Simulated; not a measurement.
## Run report: PmO, single-point calculation (part 1 of 3)

- system: PmO (Fm-3m, 2 atoms in the cell)
- method: DFT r2SCAN+U, scalar-relativistic, plane waves, PAW, Ueff = 4 eV on Pm atom 1 f

The structure was built on a prototype by a generator; it need not be a known phase. The run did not end well. It belongs to a series of runs on one base structure; here: random orbitals: random, high filling.

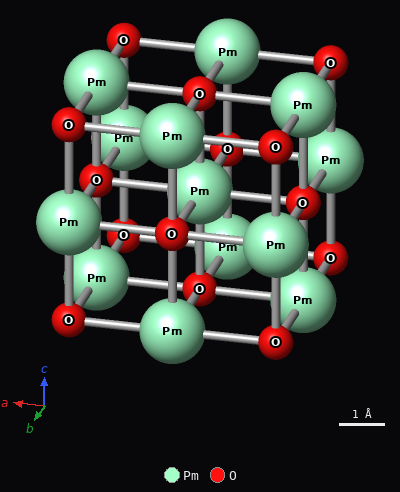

The structure as given in the input (ball-and-stick view of the cell 4 times as large as that of the calculation, set on its symmetry axes, seen at an oblique angle). An atom can appear more than once, as a periodic image. Near neighbours in the periodic cell (some may lie outside the picture): Pm has 6 O at 2.39 Å; O has 6 Pm at 2.39 Å.

## Input
```yaml
crystal:
  lattice:
    - [0.0, 2.38569582, 2.38569582]
    - [2.38569582, 0.0, 2.38569582]
    - [2.38569582, 2.38569582, 0.0]
  atoms:
    - { symbol: Pm, position: [0.5, 0.5, 0.5], spin: 4.0 }
    - { symbol: O, position: [0.0, 0.0, 0.0] }
basis:
  ecutwfc: 600
  ecutrho_ratio: 5
kpoints:
  mp_grid: { grid: [7, 7, 7] }
hamiltonian:
  xc: r2scan
  hubbard:
    sites:
      - { site: 0, l: f, u_eff: 4.0, starting_ns: [{ spin: up, occupation_matrix: s0up }, { spin: down, occupation_matrix: s0down }] }
    occupation_matrices:
      s0up:
        matrix:
          - [0.53912, -0.08069, -0.03218, 0.3186, -0.03649, 0.02444, 0.3357]
          - [-0.08069, 0.29625, -0.31335, 0.12135, 0.17951, 0.07792, -0.16853]
          - [-0.03218, -0.31335, 0.48874, -0.18432, -0.01235, -0.27805, 0.12215]
          - [0.3186, 0.12135, -0.18432, 0.56135, -0.05867, -0.24676, -0.08175]
          - [-0.03649, 0.17951, -0.01235, -0.05867, 0.88639, -0.10911, 0.15293]
          - [0.02444, 0.07792, -0.27805, -0.24676, -0.10911, 0.66634, 0.19872]
          - [0.3357, -0.16853, 0.12215, -0.08175, 0.15293, 0.19872, 0.50182]
      s0down:
        matrix:
          - [0.02, 0.0, 0.0, 0.0, 0.0, 0.0, 0.0]
          - [0.0, 0.02, 0.0, 0.0, 0.0, 0.0, 0.0]
          - [0.0, 0.0, 0.02, 0.0, 0.0, 0.0, 0.0]
          - [0.0, 0.0, 0.0, 0.02, 0.0, 0.0, 0.0]
          - [0.0, 0.0, 0.0, 0.0, 0.02, 0.0, 0.0]
          - [0.0, 0.0, 0.0, 0.0, 0.0, 0.02, 0.0]
          - [0.0, 0.0, 0.0, 0.0, 0.0, 0.0, 0.02]
    ns_hold: until_converged
scf:
  occupations: { method: gaussian, width: 0.05 }
  lower_state_search: "off"
  max_iter: 150
output:
  forces: true
  stress: true
  eigenvalues: true
  populations: true
  hubbard: { sites: [{ site: 0, l: f }] }
  write_density: true
  write_potential: true
  elf: true
  volumetric_format: npy
magnetization:
  spin_polarized: true
```

Machine: 2 threads of Arm Neoverse V2, 112 GiB of memory available, shared host.

Launch command:
```bash
dft run input.yaml --threads 2 --pin off --max-ram 3072MiB --backend cpu --events-out ev --progress --plain --runs-dir out
```

## Output
```
Warning: Pm: the frozen core of the record relaxes in the run; the density that this induces, of no net charge, counts in the energy, the forces and the stress and is in none of the fields that output.write_density writes, but for the moments of the core's response to a field; where the core is relaxed in the converged state, core_induced_density.tsv beside their files holds, by atom and radius, the spherical part of it alone, to first order, the core's and, with some records, what their partial waves miss of the valence's (output.write_density, Limitations, says what it leaves out); compare the fields only with those of runs on the same records
Warning: crystal.symmetry: narrowed to the stabiliser of the occupation matrices — unitary ops 48 → 2; lowered by the specified shell (site 0, l: f); largest admitted image defect 2.2e-16, smallest excluded 4.8e-1 — at a splitting's scale: the group the occupation matrices' own texture admits
Pm: projections on atomic orbitals take those of the free atom [Kr 4d10] 4f5 5s2 5p6 5d0 6s2, of charge +0.00 (hamiltonian.pseudopotentials.projection_atoms); the dataset's partial waves leave at most 2.4e-5 of an orbital's norm unspanned inside its sphere
O: projections on atomic orbitals take those of the free atom [He] 2s2 2p4, of charge +0.00 (hamiltonian.pseudopotentials.projection_atoms); the dataset's partial waves leave at most 1.9e-8 of an orbital's norm unspanned inside its sphere
band count auto-derived: 19, from the close of a first SCF at 17 (N_el = 21.0; filled up to band 11; 17 by the electrons, moments and atoms)
Engine: dft, aarch64-unknown-linux-gnu
Pseudopotentials: kind: paw
Pseudopotential: Pm, paw, valence charge 15, recommended cutoff 590 eV (normal), Pm.paw
Pseudopotential: O, paw, valence charge 6, recommended cutoff 500 eV (meta_gga), O.paw
Functional definition: r2SCAN
  parameter k0 = 0.174
  parameter k1 = 0.065
  parameter a1 = 4.9479
  exchange = r2scan_x(k0 = k0, k1 = k1, a1 = a1)
  correlation = r2scan_c
Crystal: 2 atoms, lattice volume = 27.157 Å³
Basis set: ecut = 600 eV, 893 PW (Γ), exchange–correlation on 128×128×128 points (64 copies of the dense FFT grid, shifted against one another)
Bands: 17, of which v1, the nominal top of the filled ones, is band 11 counted from 1 (10 counted from 0)
Symmetry: 2 space group operations
k-points: 172 of 343
Non-local potential: Pm, projectors of the file, l = 0: 3, l = 1: 3, l = 2: 3, l = 3: 4
Non-local potential: O, projectors of the file, l = 0: 2, l = 1: 2, l = 2: 1
PAW form: soft (Blöchl's): semilocal exchange-correlation on the pseudo side does not see the compensation charge
PAW frozen core: Pm, regenerated for the run's functional (the file was generated under x = pbe(κ = 0.804, μ = 0.2195149727645171), c = pbe(β = 0.06672455060314922))
PAW frozen core: O, regenerated for the run's functional (the file was generated under x = pbe(κ = 0.804, μ = 0.2195149727645171), c = pbe(β = 0.06672455060314922))
PAW one-centre angular grid: Pm, 2702 points (default); XC on 289 of its mesh's 879 points in the sphere
PAW one-centre angular grid: O, 302 points (default); XC on 160 Gauss nodes
Initial density: superposition of atomic densities (chi_scale 0.1, normalization cell)
Starting moments: Σ|m| = 4 μB on 1 of 2 sites
Initial wavefunctions: pseudopotential atomic-orbital guess
Cores: held in this SCF; they relax later in the solve
Functional: x = r2scan, c = r2scan; τ floored in thin density (d = 2e-4 eV/Å³)
```

Time and hardware: the run behind this (2 atoms in its input) was stopped at its time limit after 4.2 min of wall time on 2 threads of Arm Neoverse V2. The machine was shared with other jobs. The program was a development build.
